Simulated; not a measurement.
# Geometry relaxation of C₃H₄Cl (charge +1) (part 3 of 4)

The same run, continued: C₃H₄Cl, charge +1; RKS PBE-D4/def2-SVP.

Geometry of the input (Å):
```
C  -0.1311  1.0028  0.2375
C  -0.2069  -0.5015  0.1893
C  1.1776  -2.2734  -1.5331
Cl 0.4190  -1.2924  -0.5883
H  -1.1349  1.3957  0.0635
H  0.1896  1.2916  1.2404
H  0.5585  1.3976  -0.5038
H  -0.8718  -1.0204  0.8945
```

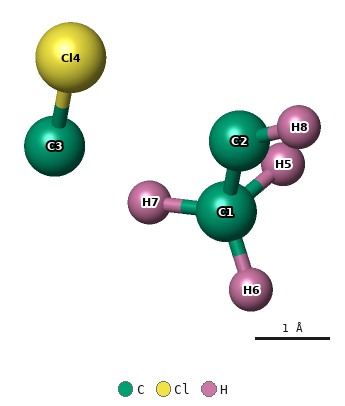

The geometry at step 42 of the log (ball-and-stick view, seen at a tilt; atoms are numbered from 1 in the order of the input).

## Trajectory as extended XYZ, continued
```
8
Properties=species:S:1:pos:R:3:forces:R:3 step=27 energy=-15667.24309
C    -0.1377    1.0103    0.2624    0.0736  -0.0234   0.1455
C    -0.4017   -0.3552    0.5470   -0.0854   0.0055  -0.0171
C     1.5457   -2.0646   -2.0629   -0.2161  -0.0633   0.3427
Cl    0.6610   -2.2973   -0.7643    0.2236   0.1011  -0.3552
H    -1.1443    1.4240   -0.0517   -0.0387  -0.0461  -0.0494
H    -0.0190    1.6095    1.2094    0.0390   0.0077  -0.0677
H     0.6323    1.2474   -0.4998   -0.0080   0.0150  -0.0122
H    -1.1362   -0.5741    1.3599    0.0119   0.0036   0.0133
8
Properties=species:S:1:pos:R:3:forces:R:3 step=28 energy=-15667.25285
C    -0.1343    0.9702    0.2490    0.1040   0.0273   0.1552
C    -0.4499   -0.3748    0.5759   -0.1231   0.0771   0.0143
C     1.6046   -1.9658   -2.0093   -0.0753   0.0486   0.1028
Cl    0.6135   -2.2454   -0.8108    0.0512  -0.0676  -0.0773
H    -1.1374    1.4045   -0.0566    0.0048  -0.0434  -0.0093
H     0.0459    1.5930    1.1713   -0.0180   0.0041  -0.1014
H     0.6204    1.1566   -0.5450   -0.0377  -0.0211   0.0021
H    -1.1629   -0.5384    1.4254    0.0941  -0.0251  -0.0864
8
Properties=species:S:1:pos:R:3:forces:R:3 step=29 energy=-15667.25961
C    -0.1225    0.9239    0.2304    0.1462  -0.0786   0.2067
C    -0.4932   -0.4003    0.5979   -0.1684   0.2852   0.0874
C     1.6374   -1.7983   -1.9223   -0.3247  -0.0896   0.3112
Cl    0.5470   -2.2192   -0.8445    0.3211   0.0966  -0.3074
H    -1.1201    1.3750   -0.0747    0.0143  -0.0552   0.0030
H     0.1098    1.5758    1.1225   -0.0588  -0.0529  -0.1599
H     0.6174    1.0571   -0.5933   -0.0796  -0.0644   0.0393
H    -1.1759   -0.5140    1.4841    0.1498  -0.0411  -0.1804
8
Properties=species:S:1:pos:R:3:forces:R:3 step=30 energy=-15667.26936
C    -0.1117    0.8997    0.2267    0.1159  -0.0718   0.1765
C    -0.5144   -0.4059    0.6134   -0.1035   0.1994   0.0425
C     1.6134   -1.7116   -1.9079   -0.2512  -0.0934   0.2470
Cl    0.5504   -2.2081   -0.8386    0.2363   0.1375  -0.2351
H    -1.1005    1.3573   -0.0966   -0.0115  -0.0603  -0.0168
H     0.1218    1.5723    1.0997   -0.0181  -0.0256  -0.1164
H     0.6308    0.9965   -0.5996   -0.0455  -0.0382   0.0115
H    -1.1897   -0.5002    1.5028    0.0776  -0.0475  -0.1091
8
Properties=species:S:1:pos:R:3:forces:R:3 step=31 energy=-15667.28872
C    -0.0815    0.8427    0.2217    0.0104  -0.0698   0.1365
C    -0.5449   -0.4209    0.6562    0.0355   0.2287  -0.1233
C     1.5622   -1.5278   -1.8674   -0.2262  -0.0606   0.2355
Cl    0.5315   -2.1403   -0.8273    0.2137   0.0432  -0.2407
H    -1.0575    1.2939   -0.1533   -0.0347  -0.0867  -0.0271
H     0.1457    1.5745    1.0430    0.0525  -0.0105  -0.0798
H     0.6646    0.8598   -0.6117   -0.0006  -0.0052   0.0326
H    -1.2200   -0.4818    1.5388   -0.0507  -0.0390   0.0664
8
Properties=species:S:1:pos:R:3:forces:R:3 step=32 energy=-15667.30677
C    -0.0562    0.8029    0.2170   -0.0815  -0.0576   0.1567
C    -0.5612   -0.4270    0.6859    0.0031   0.1902  -0.0807
C     1.5082   -1.3538   -1.8030   -0.2240  -0.1793   0.2094
Cl    0.5104   -2.1329   -0.8404    0.2420   0.2749  -0.2284
H    -1.0282    1.2339   -0.2025    0.0073  -0.1273  -0.0087
H     0.1709    1.5831    0.9940    0.0736  -0.0809  -0.1224
H     0.6961    0.7615   -0.6182    0.0132  -0.0189   0.0332
H    -1.2399   -0.4676    1.5672   -0.0335  -0.0011   0.0410
8
Properties=species:S:1:pos:R:3:forces:R:3 step=33 energy=-15667.31617
C    -0.0486    0.7859    0.2191    0.0375   0.0485   0.1708
C    -0.5618   -0.4277    0.7090   -0.0184   0.1069  -0.1216
C     1.4859   -1.3069   -1.8006   -0.1792  -0.1252   0.1786
Cl    0.5059   -2.1136   -0.8453    0.1896   0.1951  -0.1803
H    -1.0189    1.1931   -0.2244   -0.0271  -0.0818  -0.0136
H     0.1797    1.5866    0.9717    0.0162  -0.0441  -0.0733
H     0.7176    0.7356   -0.6054   -0.0132  -0.0981  -0.0032
H    -1.2598   -0.4530    1.5758   -0.0053  -0.0013   0.0425
8
Properties=species:S:1:pos:R:3:forces:R:3 step=34 energy=-15667.32982
C    -0.0295    0.7271    0.2122   -0.1664   0.1182   0.3636
C    -0.6132   -0.4307    0.7428    0.2249   0.3304  -0.1637
C     1.4564   -1.1220   -1.7432   -0.3510  -0.2381   0.3655
Cl    0.5022   -2.0489   -0.8569    0.3104   0.1166  -0.3630
H    -0.9934    1.1263   -0.2633   -0.0013  -0.0802   0.0135
H     0.2407    1.5699    0.9065    0.0002  -0.1429  -0.1500
H     0.7297    0.5904   -0.6235    0.0000  -0.0689  -0.0120
H    -1.2929   -0.4121    1.6255   -0.0168  -0.0350  -0.0538
8
Properties=species:S:1:pos:R:3:forces:R:3 step=35 energy=-15667.32090 accepted=F
C    -0.0106    0.7021    0.2122   -0.0416   0.4675   0.2246
C    -0.5865   -0.4215    0.7595   -0.4325  -0.2260   0.3185
C     1.3742   -0.9743   -1.6439   -0.2164  -0.5857   0.1349
Cl    0.4779   -2.0752   -0.8859    0.4313   0.6748  -0.3323
H    -0.9796    1.0473   -0.2958    0.0021  -0.0512   0.0028
H     0.2655    1.5709    0.8561    0.0259   0.0579  -0.0043
H     0.7636    0.5430   -0.6143    0.1603  -0.2802  -0.2945
H    -1.3044   -0.3923    1.6120    0.0708  -0.0571  -0.0497
8
Properties=species:S:1:pos:R:3:forces:R:3 step=36 energy=-15667.33187
C    -0.0251    0.7369    0.2431    0.3343  -0.6891  -0.5483
C    -0.6039   -0.3957    0.7862    0.0558  -0.0459  -0.4033
C     1.4484   -1.0388   -1.6928   -0.2093  -0.0470   0.1689
Cl    0.4947   -2.0640   -0.9275    0.1093   0.2190  -0.0108
H    -1.0044    1.0581   -0.2565   -0.0636  -0.0193  -0.0589
H     0.2814    1.6037    0.8452    0.1320   0.4536   0.2864
H     0.7340    0.5004   -0.6120   -0.1144   0.1647   0.1434
H    -1.3250   -0.4006    1.6143   -0.2441  -0.0361   0.4225
8
Properties=species:S:1:pos:R:3:forces:R:3 step=37 energy=-15667.35515
C    -0.0114    0.7059    0.2312    0.0340  -0.1050   0.0569
C    -0.6166   -0.4058    0.7838   -0.0134   0.0850  -0.0869
C     1.3947   -0.9614   -1.6706   -0.1864  -0.2403   0.2066
Cl    0.5007   -2.0454   -0.9031    0.1928   0.2510  -0.1951
H    -0.9845    1.0282   -0.2876   -0.0181  -0.0188  -0.0044
H     0.2998    1.5900    0.8313    0.0038   0.0976   0.0353
H     0.7542    0.4776   -0.6128    0.0080  -0.0317  -0.0814
H    -1.3370   -0.3892    1.6278   -0.0205  -0.0377   0.0690
8
Properties=species:S:1:pos:R:3:forces:R:3 step=38 energy=-15667.35744
C    -0.0111    0.7025    0.2284    0.0059  -0.0095   0.1412
C    -0.6202   -0.4037    0.7843   -0.0535   0.1058  -0.0423
C     1.4161   -0.9498   -1.6328   -0.2109  -0.2263   0.1192
Cl    0.4766   -2.0380   -0.9283    0.2250   0.2322  -0.1371
H    -0.9884    1.0177   -0.2896   -0.0222  -0.0280   0.0071
H     0.3057    1.5951    0.8188   -0.0089   0.0057  -0.0178
H     0.7482    0.4687   -0.6239    0.0492  -0.0542  -0.0580
H    -1.3269   -0.3925    1.6430    0.0154  -0.0257  -0.0124
8
Properties=species:S:1:pos:R:3:forces:R:3 step=39 energy=-15667.35993
C    -0.0081    0.7017    0.2327    0.0185  -0.0156   0.0889
C    -0.6261   -0.3986    0.7843   -0.0355   0.0719  -0.0127
C     1.4074   -0.9382   -1.6338   -0.1686  -0.1936   0.1130
Cl    0.4846   -2.0388   -0.9277    0.1744   0.2127  -0.1208
H    -0.9867    1.0117   -0.2885   -0.0264  -0.0278   0.0078
H     0.3118    1.5984    0.8149    0.0002  -0.0001  -0.0235
H     0.7497    0.4561   -0.6243    0.0358  -0.0275  -0.0407
H    -1.3326   -0.3923    1.6425    0.0017  -0.0198  -0.0120
8
Properties=species:S:1:pos:R:3:forces:R:3 step=40 energy=-15667.36431
C     0.0028    0.6941    0.2447   -0.0026  -0.0065   0.0265
C    -0.6410   -0.3833    0.7927    0.0214   0.0416  -0.0025
C     1.3925   -0.8953   -1.6231   -0.0990  -0.0984   0.0967
Cl    0.4943   -2.0276   -0.9375    0.0754   0.0889  -0.0834
H    -0.9845    0.9803   -0.2838   -0.0293  -0.0332   0.0177
H     0.3345    1.6089    0.7904    0.0162  -0.0191  -0.0337
H     0.7545    0.4118   -0.6282    0.0372   0.0358  -0.0108
H    -1.3530   -0.3889    1.6447   -0.0192  -0.0091  -0.0105
8
Properties=species:S:1:pos:R:3:forces:R:3 step=41 energy=-15667.36731
C     0.0149    0.6912    0.2561   -0.0918  -0.0319   0.0519
C    -0.6460   -0.3684    0.8001   -0.0081   0.0364   0.0335
C     1.3713   -0.8527   -1.5952    0.0190  -0.0519  -0.0068
Cl    0.4960   -2.0300   -0.9561    0.0050   0.1075  -0.0096
H    -0.9851    0.9455   -0.2762   -0.0204  -0.0417   0.0279
H     0.3561    1.6243    0.7624    0.0289  -0.0303  -0.0314
H     0.7637    0.3807   -0.6308    0.0810   0.0022  -0.0595
H    -1.3709   -0.3906    1.6396   -0.0136   0.0096  -0.0060
8
Properties=species:S:1:pos:R:3:forces:R:3 step=42 energy=-15667.37522
C     0.0325    0.6749    0.2741   -0.2432   0.1161   0.2972
C    -0.6629   -0.3444    0.8242    0.0776   0.1907  -0.0414
C     1.3610   -0.7798   -1.5603    0.0059  -0.0637  -0.0014
Cl    0.4899   -2.0016   -0.9883    0.0128  -0.0280  -0.0438
H    -0.9922    0.8726   -0.2599   -0.0006  -0.0484   0.0549
H     0.3966    1.6411    0.7060   -0.0239  -0.1684  -0.0866
H     0.7851    0.3178   -0.6404    0.1348   0.0056  -0.1114
H    -1.4101   -0.3805    1.6445    0.0367  -0.0039  -0.0675
8
Properties=species:S:1:pos:R:3:forces:R:3 step=43 energy=-15667.38904
C     0.0535    0.6657    0.3213   -0.5786   0.1170   0.6890
C    -0.6904   -0.2844    0.8698    0.2862   0.4721  -0.2252
C     1.3605   -0.6733   -1.4962   -0.0545  -0.5796  -0.1662
Cl    0.4745   -1.9726   -1.0685    0.1783   0.0864  -0.1276
H    -1.0139    0.7479   -0.2115   -0.0402  -0.0542   0.0607
H     0.4490    1.6710    0.6065    0.0189  -0.1968  -0.0974
H     0.8375    0.2103   -0.6687    0.2384   0.2671  -0.1134
H    -1.4707   -0.3646    1.6474   -0.0485  -0.1119  -0.0200
8
Properties=species:S:1:pos:R:3:forces:R:3 step=44 energy=-15667.43184
C     0.0413    0.6911    0.3509   -0.4134  -0.3163   0.4499
C    -0.7037   -0.2506    0.8906    0.1610   0.5467  -0.1164
C     1.3878   -0.6896   -1.5082   -0.2260  -0.3539   0.0651
Cl    0.4819   -1.9958   -1.1112    0.1623   0.2026  -0.0478
H    -1.0426    0.7357   -0.1738   -0.0291  -0.0590   0.0278
H     0.4457    1.6963    0.5991    0.0894  -0.0656  -0.1056
H     0.8875    0.1841   -0.7050    0.1510   0.1896  -0.0906
H    -1.4978   -0.3712    1.6576    0.1048  -0.1441  -0.1825
8
Properties=species:S:1:pos:R:3:forces:R:3 step=45 energy=-15667.40355 accepted=F
C     0.0367    0.7398    0.4451    0.3578   0.7747   0.3859
C    -0.7351   -0.1550    0.9227   -0.7007  -0.1059   0.5191
C     1.3821   -0.6668   -1.5148    0.4486  -2.3368  -1.3458
Cl    0.4691   -2.0083   -1.1171    0.3281   0.6892  -0.0867
H    -1.1044    0.6514   -0.0744   -0.0548   0.0606  -0.1250
H     0.4927    1.7613    0.5555   -0.1537  -0.5175  -0.2354
H     1.0279    0.1152   -0.8225   -0.5844   1.6399   1.1867
H    -1.5690   -0.4377    1.6055    0.3591  -0.2043  -0.2988
8
Properties=species:S:1:pos:R:3:forces:R:3 step=46 energy=-15667.49797
C     0.0407    0.7219    0.3939   -0.1483  -0.1236   0.2290
C    -0.7092   -0.2108    0.8929   -0.0570   0.3847  -0.0338
C     1.3826   -0.7108   -1.5116   -0.1712  -0.1498   0.0992
Cl    0.4516   -1.9903   -1.0698    0.1224   0.2139  -0.0277
H    -1.0753    0.7145   -0.1251    0.0468  -0.0664   0.0661
H     0.4687    1.7266    0.5818    0.0374  -0.0052  -0.0839
H     0.9599    0.1944   -0.7699    0.0980  -0.0798  -0.1417
H    -1.5190   -0.4456    1.6079    0.0719  -0.1738  -0.1073
8
Properties=species:S:1:pos:R:3:forces:R:3 step=47 energy=-15667.55057
C     0.0405    0.7526    0.4452    0.2112   0.2871   0.1466
C    -0.7249   -0.1611    0.9037   -0.5686  -0.1060   0.3874
C     1.3798   -0.7205   -1.5144    0.0648  -0.4024  -0.2086
Cl    0.4289   -1.9808   -1.0406    0.0725   0.2113  -0.0025
H    -1.1007    0.6841   -0.0749   -0.0334   0.0116  -0.0465
H     0.4942    1.7568    0.5557   -0.0257  -0.0500  -0.0796
H     1.0285    0.1846   -0.8386   -0.0393   0.1200   0.0674
H    -1.5463   -0.5157    1.5639    0.3186  -0.0717  -0.2643
8
Properties=species:S:1:pos:R:3:forces:R:3 step=48 energy=-15667.58720
C     0.0358    0.7914    0.5067    0.1449   0.3329   0.0963
C    -0.7308   -0.1324    0.9238   -0.4648  -0.0233   0.2144
C     1.3982   -0.7740   -1.5317   -0.1020  -0.3178  -0.0713
Cl    0.3523   -1.9395   -0.9830    0.2027   0.1906  -0.1101
H    -1.1147    0.6491   -0.0521    0.0463   0.0471  -0.0576
H     0.4780    1.8052    0.5616   -0.0510  -0.1321  -0.0485
H     1.1302    0.1948   -0.9349   -0.0816  -0.0317   0.1203
H    -1.5490   -0.5946    1.5097    0.3055  -0.0658  -0.1434
8
Properties=species:S:1:pos:R:3:forces:R:3 step=49 energy=-15667.60180
C     0.0351    0.8439    0.5493   -0.0996  -0.1355   0.0623
C    -0.7261   -0.0998    0.9244   -0.2344   0.0811   0.1683
C     1.3862   -0.8038   -1.5398   -0.0181  -0.5270  -0.2015
Cl    0.3248   -1.9563   -0.9709    0.2143   0.3526  -0.0731
H    -1.1074    0.6483   -0.0493    0.0321   0.0877  -0.1054
H     0.4561    1.8603    0.5845    0.0675   0.0365  -0.0566
H     1.1481    0.1598   -0.9518   -0.1123   0.1815   0.2089
H    -1.5168   -0.6524    1.4536    0.1506  -0.0769  -0.0029
8
Properties=species:S:1:pos:R:3:forces:R:3 step=50 energy=-15667.61023
C     0.0282    0.8522    0.5568   -0.3599  -0.4257   0.1061
C    -0.7342   -0.0961    0.9319    0.3123   0.6014  -0.1922
C     1.3921   -0.8178   -1.5536   -0.1716  -0.1794   0.0980
Cl    0.3064   -1.9400   -0.9642    0.2137   0.2157  -0.1297
H    -1.1048    0.6485   -0.0651    0.0945   0.0175   0.0168
H     0.4476    1.8684    0.5860    0.0722   0.0647  -0.0389
H     1.1643    0.1540   -0.9453   -0.0086  -0.0479  -0.0081
H    -1.4996   -0.6693    1.4535   -0.1527  -0.2463   0.1480
8
Properties=species:S:1:pos:R:3:forces:R:3 step=51 energy=-15667.61402
C    -0.0075    0.8526    0.5567   -0.0280  -0.1965   0.0707
C    -0.7731   -0.0682    0.9611    0.2126   0.1646  -0.0595
C     1.4337   -0.8231   -1.5663    0.0474   0.0907   0.0352
Cl    0.3207   -1.9246   -1.0231   -0.1051  -0.1814   0.0130
H    -1.1634    0.6736   -0.0208    0.0106   0.0417  -0.0721
H     0.4656    1.8378    0.5259    0.0877   0.2578  -0.0344
H     1.2252    0.1264   -0.9310   -0.0282   0.0512  -0.0360
H    -1.5012   -0.6746    1.4975   -0.1970  -0.2281   0.0830
8
Properties=species:S:1:pos:R:3:forces:R:3 step=52 energy=-15667.61785
C    -0.0175    0.8728    0.5674    0.0627  -0.1537   0.0596
C    -0.7562   -0.0653    0.9772    0.1848   0.1942  -0.0518
C     1.4341   -0.8396   -1.5358    0.0934   0.1988  -0.0248
Cl    0.2663   -1.9037   -1.0380   -0.1284  -0.2121   0.0556
H    -1.1235    0.6567   -0.0440   -0.0810   0.0124  -0.1317
H     0.4437    1.8631    0.5138    0.0913   0.2209   0.0097
H     1.2267    0.1249   -0.9205    0.0015  -0.0250  -0.0458
H    -1.4735   -0.7088    1.4800   -0.2243  -0.2355   0.1292
8
Properties=species:S:1:pos:R:3:forces:R:3 step=53 energy=-15667.62238
C    -0.0183    0.9091    0.6196   -0.1426  -0.1020  -0.0229
C    -0.7610   -0.0401    0.9958   -0.2196  -0.1326   0.1297
C     1.4149   -0.8604   -1.5644   -0.0343   0.0356   0.0494
Cl    0.2431   -1.9094   -0.9946    0.0760   0.0386  -0.0473
H    -1.0873    0.6343   -0.0681    0.0602  -0.0178  -0.0017
H     0.4347    1.9078    0.5407    0.0329  -0.0036   0.0481
H     1.2489    0.1207   -0.9664   -0.0437  -0.0952  -0.0350
H    -1.4750   -0.7620    1.4374    0.2712   0.2771  -0.1204
8
Properties=species:S:1:pos:R:3:forces:R:3 step=54 energy=-15667.62830
C    -0.0219    0.9116    0.6276   -0.0946  -0.0452  -0.0360
C    -0.7660   -0.0344    1.0058   -0.1787  -0.1044   0.0984
C     1.4055   -0.8549   -1.5696   -0.0002   0.0407   0.0265
Cl    0.2543   -1.9179   -0.9898    0.0281   0.0207  -0.0266
H    -1.0521    0.6140   -0.0942    0.0520  -0.0217  -0.0050
H     0.4366    1.9092    0.5592    0.0278  -0.0191   0.0355
H     1.2269    0.1256   -0.9769   -0.0296  -0.0612  -0.0224
H    -1.4833   -0.7531    1.4378    0.1952   0.1903  -0.0704
8
Properties=species:S:1:pos:R:3:forces:R:3 step=55 energy=-15667.63530
C    -0.0397    0.9151    0.6491   -0.1403   0.1518  -0.3130
C    -0.7836   -0.0165    1.0537   -0.1445   0.0069  -0.1587
C     1.3862   -0.8334   -1.5631    0.0741   0.1193  -0.0397
Cl    0.2498   -1.9087   -0.9919   -0.0866  -0.1034   0.0263
H    -0.9200    0.5166   -0.1962    0.2827   0.0094   0.3835
H     0.4416    1.9048    0.5889   -0.0025  -0.0871   0.0392
H     1.1704    0.1540   -0.9984    0.0253  -0.0366  -0.0097
H    -1.5047   -0.7319    1.4579   -0.0081  -0.0602   0.0722
8
Properties=species:S:1:pos:R:3:forces:R:3 step=56 energy=-15667.63959
C    -0.0416    0.9196    0.6446   -0.0324   0.0946  -0.1633
C    -0.7865   -0.0113    1.0483   -0.0771  -0.0188   0.0047
C     1.3903   -0.8317   -1.5640    0.1111   0.0879  -0.0748
Cl    0.2655   -1.9310   -1.0199   -0.1175  -0.0517   0.0752
H    -0.9248    0.5280   -0.1796    0.1061  -0.0168   0.1054
H     0.4394    1.9081    0.5864    0.0215  -0.0407   0.0175
H     1.1614    0.1409   -0.9822    0.0205   0.0112  -0.0021
H    -1.5038   -0.7225    1.4663   -0.0321  -0.0656   0.0374
```

Cost: the run behind this (8 atoms in its input) took 86 s (wall time) on 2 threads of Arm Neoverse V1. Launch command: `dft run in.yaml --threads 2 --pin off --events-out ev --progress --plain --max-ram 4352MiB`. The host was shared with other jobs. The program was a development build.
